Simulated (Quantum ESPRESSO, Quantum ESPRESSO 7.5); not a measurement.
**1T-CaBr2, 1 layer: solver and mixing choices**

Aim: which eigensolver and mixing brings 1T-CaBr2, 1 layer to self-consistency fastest, and whether the result stays the same.

Method: plane-wave DFT, PBE, GBRV ultrasoft pseudopotentials, in Quantum ESPRESSO 7.5.

**1. The starting structure**

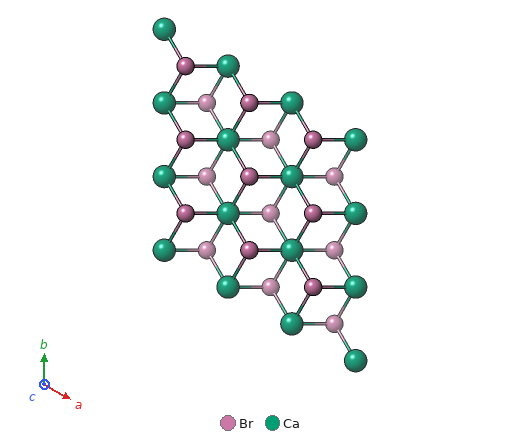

Start, viewed from above; bromine pink, calcium teal. 3×3×1 cells are drawn. Some periodic images of atoms are drawn too.

The cell holds 3 atoms: 2 Br and 1 Ca. Its edges and angles: a = 4.270 Å, b = 4.270 Å, c = 20.024 Å, α = 90.0°, β = 90.0°, γ = 120.0°. It derives from CaBr2. Vacuum lies along c.

This sheet is a model structure: its symmetry is held, and its stability is not tested here.

**2. Self-consistent run: david, local-TF mixing, beta 0.4, history 8**

The first run is the reference of the series.

c0.in

```
&control
  prefix = 'c0'
  outdir = './out'
  pseudo_dir = './pseudo'
  calculation = 'scf'
  tprnfor = .true.
/
&system
  ibrav = 0
  nat = 3
  ntyp = 2
  ecutwfc = 40
  ecutrho = 200
  occupations = 'smearing'
  smearing = 'fd'
  degauss = 0.004
  assume_isolated = 'esm'
  esm_bc = 'bc1'
/
&electrons
  conv_thr = 1e-07
  mixing_beta = 0.4
  electron_maxstep = 80
  mixing_mode = 'local-TF'
  diagonalization = 'david'
  mixing_ndim = 8
/
ATOMIC_SPECIES
  Br  79.9040  br_pbe_v1.4.uspp.F.UPF
  Ca  40.0780  ca_pbe_v1.uspp.F.UPF
CELL_PARAMETERS angstrom
  4.27000000000000 0.00000000000000 0.00000000000000
  -2.13500000000000 3.69792847415955 0.00000000000000
  0.00000000000000 0.00000000000000 20.02392504316272
ATOMIC_POSITIONS crystal
  Br  0.666666666667 0.333333333333 -0.075507799711
  Ca  0.000000000000 0.000000000000 0.000000000000
  Br  0.333333333333 0.666666666667 0.075507799711
K_POINTS automatic
  6 6 1 0 0 0
```

Started as:

```
$ OMP_NUM_THREADS=1 mpirun -n 4 pw.x -nk 2 -in c0.in > c0.out
```

What it wrote:

```text
Program PWSCF v.7.5 starts
[citation notice left out]

     Parallel version (MPI & OpenMP), running on       4 processor cores
     Number of MPI processes:                 4
     Threads/MPI process:                     1

     MPI processes distributed on     1 nodes
[...]
Current dimensions of program PWSCF are:
     Max number of different atomic species (ntypx) = 10
     Max number of k-points (npk) =  40000
     Max angular momentum in pseudopotentials (lmaxx) =  4
     Message from routine setup:
     using ibrav=0 with symmetry is DISCOURAGED, use correct ibrav instead

     K-points division:     npool     =       2
     R & G space division:  proc/nbgrp/npool/nimage =       2
     Subspace diagonalization in iterative solution of the eigenvalue problem:
     a serial algorithm will be used

     Parallelization info
     --------------------
     sticks:   dense  smooth     PW     G-vecs:    dense   smooth      PW
     Min         456     360    105                50885    36452    5786
     Max         457     361    106                50890    36457    5787
     Sum         913     721    211               101775    72909   11573

     Using Slab Decomposition

     bravais-lattice index     =            0
     lattice parameter (alat)  =       8.0691  a.u.
     unit-cell volume          =    2133.6943 (a.u.)^3
     number of atoms/cell      =            3
     number of atomic types    =            2
     number of electrons       =        24.00
     number of Kohn-Sham states=           16
     kinetic-energy cutoff     =      40.0000  Ry
     charge density cutoff     =     200.0000  Ry
     scf convergence threshold =      1.0E-07
     mixing beta               =       0.4000
     number of iterations used =            8  local-TF  mixing
     Exchange-correlation= SLA  PW   PBE  PBE
                           (   1   4   3   4   0   0   0)

     Effective Screening Medium Method
     =================================
     Boundary Conditions: Vacuum-Slab-Vacuum
     total charge in unit cell        =   0.0000
     grid points for fit at edges     =        4

     celldm(1)=   8.069131  celldm(2)=   0.000000  celldm(3)=   0.000000
     celldm(4)=   0.000000  celldm(5)=   0.000000  celldm(6)=   0.000000

     crystal axes: (cart. coord. in units of alat)
               a(1) = (   1.000000   0.000000   0.000000 )
               a(2) = (  -0.500000   0.866025   0.000000 )
               a(3) = (   0.000000   0.000000   4.689444 )

     reciprocal axes: (cart. coord. in units 2 pi/alat)
               b(1) = (  1.000000  0.577350 -0.000000 )
               b(2) = (  0.000000  1.154701  0.000000 )
               b(3) = (  0.000000 -0.000000  0.213245 )

     PseudoPot. # 1 for Br read from file:
     ./pseudo/br_pbe_v1.4.uspp.F.UPF
     Pseudo is Ultrasoft + core correction, Zval =  7.0
     Generated by new atomic code, or converted to UPF format
     Using radial grid of  879 points,  6 beta functions with:
                l(1) =   0
                l(2) =   0
                l(3) =   1
                l(4) =   1
                l(5) =   2
                l(6) =   2
     Q(r) pseudized with  8 coefficients,  rinner =    1.100   1.100   1.100
                                                       1.100   1.100

     PseudoPot. # 2 for Ca read from file:
     ./pseudo/ca_pbe_v1.uspp.F.UPF
     Pseudo is Ultrasoft + core correction, Zval = 10.0
     Generated by new atomic code, or converted to UPF format
     Using radial grid of  845 points,  6 beta functions with:
                l(1) =   0
                l(2) =   0
                l(3) =   1
                l(4) =   1
                l(5) =   2
                l(6) =   2
     Q(r) pseudized with  8 coefficients,  rinner =    1.500   1.500   1.500
                                                       1.500   1.500

     atomic species   valence    mass     pseudopotential
     Br                7.00    79.90400     Br( 1.00)
     Ca               10.00    40.07800     Ca( 1.00)

     12 Sym. Ops., with inversion, found

   Cartesian axes

     site n.     atom                  positions (alat units)
         1        Br     tau(   1) = (   0.5000000   0.2886751  -0.3540896  )
         2        Ca     tau(   2) = (   0.0000000   0.0000000   0.0000000  )
         3        Br     tau(   3) = (  -0.0000000   0.5773503   0.3540896  )

     number of k points=     7  Fermi-Dirac smearing, width (Ry)=  0.0040
                       cart. coord. in units 2pi/alat
        k(    1) = (   0.0000000   0.0000000   0.0000000), wk =   0.0555556
        k(    2) = (   0.0000000   0.1924501   0.0000000), wk =   0.3333333
        k(    3) = (   0.0000000   0.3849002   0.0000000), wk =   0.3333333
        k(    4) = (   0.0000000  -0.5773503   0.0000000), wk =   0.1666667
        k(    5) = (   0.1666667   0.2886751   0.0000000), wk =   0.3333333
        k(    6) = (   0.1666667   0.4811252   0.0000000), wk =   0.6666667
        k(    7) = (   0.3333333   0.5773503   0.0000000), wk =   0.1111111

     Dense  grid:   101775 G-vectors     FFT dimensions: (  40,  40, 180)

     Smooth grid:    72909 G-vectors     FFT dimensions: (  36,  36, 160)

     Estimated max dynamical RAM per process >     118.25 MB

     Estimated total dynamical RAM >     448.13 MB

     Initial potential from superposition of free atoms

     starting charge      23.9945, renormalised to      24.0000

     negative rho (up, down):  2.152E-04 0.000E+00
     Starting wfcs are   18 randomized atomic wfcs

     total cpu time spent up to now is        1.8 secs

     per-process dynamical memory:    43.9 Mb

     Self-consistent Calculation

     iteration #  1     ecut=    40.00 Ry     beta= 0.40
     Davidson diagonalization with overlap
     ethr =  1.00E-02,  avg # of iterations =  1.0

     Threshold (ethr) on eigenvalues was too large:
     Diagonalizing with lowered threshold

     Davidson diagonalization with overlap
     ethr =  2.21E-04,  avg # of iterations =  8.0

     negative rho (up, down):  9.353E-08 0.000E+00

     total cpu time spent up to now is        4.5 secs

     total energy              =    -169.07278099 Ry
     estimated scf accuracy    <       0.04757536 Ry

     iteration #  2     ecut=    40.00 Ry     beta= 0.40
[...]
total energy              =    -169.06377423 Ry
     estimated scf accuracy    <       0.03017156 Ry

     iteration #  3     ecut=    40.00 Ry     beta= 0.40
[...]
total energy              =    -169.07295177 Ry
     estimated scf accuracy    <       0.00440999 Ry

     iteration #  4     ecut=    40.00 Ry     beta= 0.40
[...]
c_bands:  1 eigenvalues not converged
[...]
total energy              =    -169.07414182 Ry
     estimated scf accuracy    <       0.00325132 Ry

     iteration #  5     ecut=    40.00 Ry     beta= 0.40
[...]
total energy              =    -169.07384103 Ry
     estimated scf accuracy    <       0.00252066 Ry

     iteration #  6     ecut=    40.00 Ry     beta= 0.40
[...]
total energy              =    -169.07407833 Ry
     estimated scf accuracy    <       0.00083062 Ry

     iteration #  7     ecut=    40.00 Ry     beta= 0.40
[...]
c_bands:  1 eigenvalues not converged
     c_bands:  1 eigenvalues not converged
[...]
total energy              =    -169.07428925 Ry
     estimated scf accuracy    <       0.00036915 Ry

     iteration #  8     ecut=    40.00 Ry     beta= 0.40
[...]
negative rho (up, down):  5.836E-04 0.000E+00

[...]
total energy              =    -169.07426673 Ry
     estimated scf accuracy    <       0.00026139 Ry

     iteration #  9     ecut=    40.00 Ry     beta= 0.40
[...]
negative rho (up, down):  2.163E-04 0.000E+00

[...]
total energy              =    -169.07423206 Ry
     estimated scf accuracy    <       0.00017815 Ry

     iteration # 10     ecut=    40.00 Ry     beta= 0.40
[...]
total energy              =    -169.07418221 Ry
     estimated scf accuracy    <       0.00010355 Ry

     iteration # 11     ecut=    40.00 Ry     beta= 0.40
[...]
c_bands:  1 eigenvalues not converged
[...]
negative rho (up, down):  4.178E-04 0.000E+00

[...]
total energy              =    -169.07407547 Ry
     estimated scf accuracy    <       0.00026782 Ry

     iteration # 12     ecut=    40.00 Ry     beta= 0.40
[...]
negative rho (up, down):  2.726E-04 0.000E+00

[...]
total energy              =    -169.07398570 Ry
     estimated scf accuracy    <       0.00011426 Ry

     iteration # 13     ecut=    40.00 Ry     beta= 0.40
[...]
negative rho (up, down):  1.849E-05 0.000E+00

[...]
total energy              =    -169.07398565 Ry
     estimated scf accuracy    <       0.00002124 Ry

     iteration # 14     ecut=    40.00 Ry     beta= 0.40
[...]
negative rho (up, down):  3.484E-05 0.000E+00

[...]
total energy              =    -169.07397844 Ry
     estimated scf accuracy    <       0.00000047 Ry

     iteration # 15     ecut=    40.00 Ry     beta= 0.40
[...]
negative rho (up, down):  4.399E-05 0.000E+00

[...]
total energy              =    -169.07398225 Ry
     estimated scf accuracy    <       0.00000531 Ry

     iteration # 16     ecut=    40.00 Ry     beta= 0.40
[...]
negative rho (up, down):  5.536E-05 0.000E+00

[...]
total energy              =    -169.07398124 Ry
     estimated scf accuracy    <       0.00000366 Ry

     iteration # 17     ecut=    40.00 Ry     beta= 0.40
[...]
negative rho (up, down):  4.686E-05 0.000E+00

[...]
total energy              =    -169.07397550 Ry
     estimated scf accuracy    <       0.00000548 Ry

     iteration # 18     ecut=    40.00 Ry     beta= 0.40
[...]
negative rho (up, down):  4.532E-05 0.000E+00

[...]
total energy              =    -169.07397763 Ry
     estimated scf accuracy    <       0.00000142 Ry

     iteration # 19     ecut=    40.00 Ry     beta= 0.40
[...]
negative rho (up, down):  5.040E-05 0.000E+00

[...]
End of self-consistent calculation

          k = 0.0000 0.0000 0.0000 (  9071 PWs)   bands (ev):

   -46.2291 -27.2874 -27.2153 -27.2153 -20.3836 -20.0120  -9.2379  -8.3834
    -8.3834  -7.6766  -7.6013  -7.6013  -2.2450  -1.8186  -1.8185  -1.2434

          k = 0.0000 0.1925 0.0000 (  9080 PWs)   bands (ev):

   -46.2282 -27.2806 -27.2375 -27.2190 -20.3083 -20.0220  -9.1484  -8.6765
    -8.3690  -8.0408  -7.7368  -7.5528  -2.0787  -1.5457  -1.5002  -1.2171

          k = 0.0000 0.3849 0.0000 (  9108 PWs)   bands (ev):

   -46.2264 -27.2838 -27.2640 -27.2265 -20.1581 -20.0387  -9.2892  -8.9762
    -8.3268  -8.3216  -8.0039  -7.6835  -2.3553  -1.0928  -1.0324  -0.7775

          k = 0.0000-0.5774 0.0000 (  9126 PWs)   bands (ev):

   -46.2254 -27.3044 -27.2578 -27.2302 -20.0956 -20.0328  -9.5518  -9.0332
    -8.2150  -8.2115  -8.0384  -8.0225  -2.4839  -1.0012  -0.7908  -0.1655

          k = 0.1667 0.2887 0.0000 (  9124 PWs)   bands (ev):

   -46.2268 -27.2706 -27.2659 -27.2287 -20.1941 -20.0363  -9.1368  -8.8966
    -8.4372  -8.3362  -7.9774  -7.5962  -1.9037  -1.7172  -0.9349  -0.8820

          k = 0.1667 0.4811 0.0000 (  9135 PWs)   bands (ev):

   -46.2254 -27.2914 -27.2593 -27.2420 -20.0852 -20.0433  -9.3642  -9.0068
    -8.5460  -8.2262  -8.1636  -7.8576  -2.0694  -1.3144  -0.9530  -0.4253

[...]
the Fermi energy is    -5.5153 ev

!    total energy              =    -169.07397893 Ry
     estimated scf accuracy    <       0.00000003 Ry
     smearing contrib. (-TS)   =       0.00000000 Ry
     internal energy E=F+TS    =    -169.07397893 Ry

     The total energy is F=E-TS. E is the sum of the following terms:
     one-electron contribution =     317.37331879 Ry
     hartree contribution      =    -160.08500342 Ry
     xc contribution           =     -64.28789706 Ry
     ewald contribution        =    -262.07439724 Ry

     convergence has been achieved in  19 iterations

     negative rho (up, down):  5.040E-05 0.000E+00

     Forces acting on atoms (cartesian axes, Ry/au):

     atom    1 type  1   force =     0.00000000    0.00000000   -0.00874014
     atom    2 type  2   force =     0.00000000    0.00000000    0.00000000
     atom    3 type  1   force =    -0.00000000    0.00000000    0.00874014

     Total force =     0.012360     Total SCF correction =     0.000357

[...]
=------------------------------------------------------------------------------=
   JOB DONE.
=------------------------------------------------------------------------------=
[...]
```

The job ended after 35 s (4 MPI ranks of Intel Xeon Platinum 8259CL at 2.50GHz (Skylake/Cascade Lake), shared host; peak memory 0.57 GiB).

This step gave:

- free energy: -2300.3687 eV
- Fermi energy: -5.515 eV
- valence top, on the run's zero: -7.553 eV
- conduction bottom, on the run's zero: -2.484 eV
- gap by band count: 5.069 eV
- vacuum line at the lower end of the cell, over the valence top: 7.553 eV
- vacuum line at the upper end of the cell, over the valence top: 7.553 eV

Electrostatic potential energy of an electron; zero at the highest filled level of the SCF mesh. The potential energy, planar mean by z:

```csv
z (Å),"potential energy, planar mean (eV)"
-10,7.55
-8,7.55
-6,7.55
-4,7.54
-2,2.84
0,-6.11
2,2.84
4,7.54
6,7.55
8,7.55
```

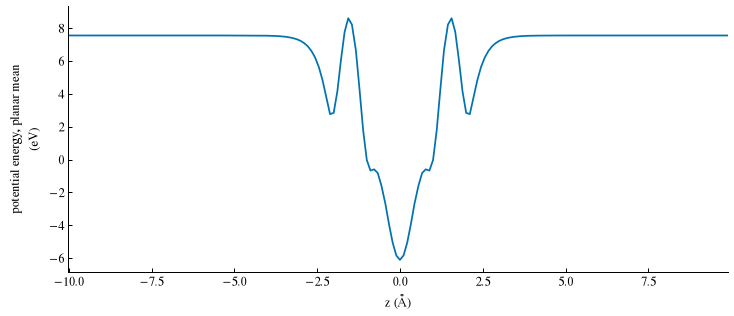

Potential energy, planar mean against z.

The program's own clock; routines nest. Time by routine:

```csv
routine,wall time (s),calls
PWSCF,34.51,1
electrons,32.26,1
c_bands,14.06,20
cegterg,12.56,80
h_psi,10.6,587
fftw,9.52,10186
vloc_psi,9.5,587
sum_band,7.12,20
mix_rho,5.22,20
newd,4.65,20
ffts,2.84,1824
init_run,1.62,1
v_of_rho,1.33,20
fft,0.81,270
```

The vacuum levels are read from the outermost 0.7 Å of the cell on either side.

The run needed 19 iterations to bring the estimated error under 1e-07 Ry; the largest force on any atom, held or free, is 0.22 eV/Å.

Inside the slab this potential holds the local part of the pseudopotentials, which can be repulsive at the nuclei; only its value in the vacuum has a meaning of its own.

**3. Ground state: david, plain mixing, beta 0.4, history 8**

c1.in is the input of step 2 with these lines changed:

```diff
@@ -1,3 +1,3 @@
 &control
-  prefix = 'c0'
+  prefix = 'c1'
   outdir = './out'
@@ -23,3 +23,3 @@
   electron_maxstep = 80
-  mixing_mode = 'local-TF'
+  mixing_mode = 'plain'
   diagonalization = 'david'
```

Started as:

```
$ OMP_NUM_THREADS=1 mpirun -n 4 pw.x -nk 2 -in c1.in > c1.out
```

What it wrote:

```text
[banner, memory and clock lines left out]
Program PWSCF v.7.5 starts
[...]
Message from routine setup:
[...]
number of electrons       =        24.00
     number of Kohn-Sham states=           16
     kinetic-energy cutoff     =      40.0000  Ry
     charge density cutoff     =     200.0000  Ry
[...]
number of k points=     7  Fermi-Dirac smearing, width (Ry)=  0.0040
[...]
Dense  grid:   101775 G-vectors     FFT dimensions: (  40,  40, 180)
[...]
negative rho (up, down):  2.152E-04 0.000E+00
     Starting wfcs are   18 randomized atomic wfcs
[...]
negative rho (up, down):  4.449E-05 0.000E+00
[...]
estimated scf accuracy    <       0.04757536 Ry
[...]
negative rho (up, down):  2.241E-05 0.000E+00
[...]
estimated scf accuracy    <       0.01280046 Ry
[...]
negative rho (up, down):  1.343E-06 0.000E+00
[...]
estimated scf accuracy    <       0.00640575 Ry
[...]
negative rho (up, down):  3.506E-06 0.000E+00
[...]
estimated scf accuracy    <       0.00820661 Ry
[...]
negative rho (up, down):  3.993E-06 0.000E+00
[...]
estimated scf accuracy    <       0.00665925 Ry
[...]
negative rho (up, down):  6.514E-06 0.000E+00
[...]
estimated scf accuracy    <       0.00273725 Ry
[...]
negative rho (up, down):  3.238E-06 0.000E+00
[...]
estimated scf accuracy    <       0.00125351 Ry
[...]
negative rho (up, down):  2.761E-05 0.000E+00
[...]
estimated scf accuracy    <       0.00215035 Ry
[...]
negative rho (up, down):  3.062E-05 0.000E+00
[...]
estimated scf accuracy    <       0.00021494 Ry
[...]
negative rho (up, down):  5.119E-05 0.000E+00
[...]
estimated scf accuracy    <       0.00032728 Ry
[...]
negative rho (up, down):  4.181E-05 0.000E+00
[...]
estimated scf accuracy    <       0.00124165 Ry
[...]
negative rho (up, down):  4.250E-05 0.000E+00
[...]
estimated scf accuracy    <       0.00089798 Ry
[...]
negative rho (up, down):  4.231E-05 0.000E+00
[...]
estimated scf accuracy    <       0.00011473 Ry
[...]
negative rho (up, down):  4.745E-05 0.000E+00
[...]
estimated scf accuracy    <       0.00004998 Ry
[...]
negative rho (up, down):  5.080E-05 0.000E+00
[...]
estimated scf accuracy    <       0.00004233 Ry
[...]
negative rho (up, down):  5.101E-05 0.000E+00
[...]
estimated scf accuracy    <       0.00001222 Ry
[...]
negative rho (up, down):  5.147E-05 0.000E+00
[...]
estimated scf accuracy    <       0.00005023 Ry
[...]
negative rho (up, down):  4.927E-05 0.000E+00
[...]
estimated scf accuracy    <       0.00005250 Ry
[...]
negative rho (up, down):  5.100E-05 0.000E+00
[...]
estimated scf accuracy    <       0.00000354 Ry
[...]
negative rho (up, down):  5.067E-05 0.000E+00
[...]
estimated scf accuracy    <       0.00002639 Ry
[...]
negative rho (up, down):  5.037E-05 0.000E+00
[...]
estimated scf accuracy    <       0.00000778 Ry
[...]
negative rho (up, down):  5.041E-05 0.000E+00
[...]
estimated scf accuracy    <       0.00000093 Ry
[...]
negative rho (up, down):  5.041E-05 0.000E+00
[...]
the Fermi energy is    -5.5154 ev
!    total energy              =    -169.07397883 Ry
     estimated scf accuracy    <       0.00000006 Ry
     smearing contrib. (-TS)   =       0.00000000 Ry
     internal energy E=F+TS    =    -169.07397883 Ry
[...]
one-electron contribution =     317.37026182 Ry
     hartree contribution      =    -160.08193066 Ry
     xc contribution           =     -64.28791276 Ry
     ewald contribution        =    -262.07439724 Ry
     convergence has been achieved in  23 iterations
     negative rho (up, down):  5.041E-05 0.000E+00
[...]
Total force =     0.011988     Total SCF correction =     0.000749
[...]
```

Elapsed: 34 s, on 4 MPI ranks; peak memory 0.62 GiB; 2.3 min of CPU time.

Numbers from this step:

| Quantity | Value |
| --- | --- |
| valence top, on the run's zero | -7.552 eV |
| vacuum line at the upper end of the cell, over the valence top | 7.552 eV |

The program's own clock; routines nest. Time by routine:

```csv
routine,wall time (s),calls
PWSCF,33.7,1
electrons,31.41,1
c_bands,15.45,24
cegterg,13.2,96
h_psi,11.08,593
fftw,10,11200
vloc_psi,9.89,593
sum_band,8.54,24
newd,5.56,24
v_of_rho,1.64,24
init_run,1.61,1
fft,0.94,322
calbec,0.84,705
hinit0,0.66,1
```

Counted from each run's own zero (the valence top), the vacuum level differs from the first run's by -0 meV.

[end of part 1 of 3]

[Logs are printed without paths, hosts, clocks, repeated set-up lines and the standing remarks that a program may print on its own settings, such as how far it seeks lower states.]

[Hosts, paths, dates, database ids (printed as entryN), source tags and the programs' standing remarks are cut or masked in the printed files.]

[Maps of the electrostatic potential energy from the unnamed code leave out the sawtooth potential of an applied field or a dipole correction, so their vacuum need not be flat; planar profiles and work functions include it.]
